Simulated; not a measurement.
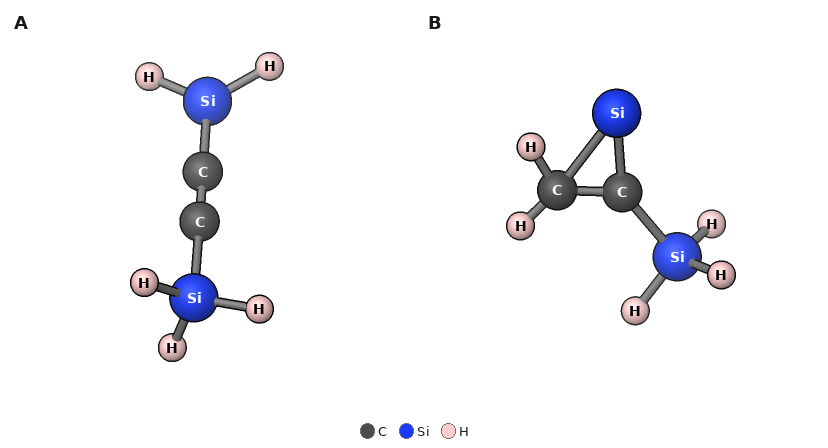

2 stationary structures of one formula. The species has charge +1 and is a spin singlet. Geometries: PBE0-D4/def2-TZVP. Electronic energies: RHF-CCSD(T) (frozen core)/def2-TZVPP, without zero-point energy. No frequency run is at hand to confirm each as a minimum. Each is one conformer, not always the lowest.

### Which is lowest in energy, and by how much?

B is lowest; A lies 10.5 kcal/mol above it.

Timing: of two timed runs behind this (CCSD(T)/def2-TZVPP; inputs of 9 atoms), the shorter took 40 s of wall time and the longer 41 s, on 2 threads of Intel Xeon 6975P-C. The hosts were shared, and the program was a development build.
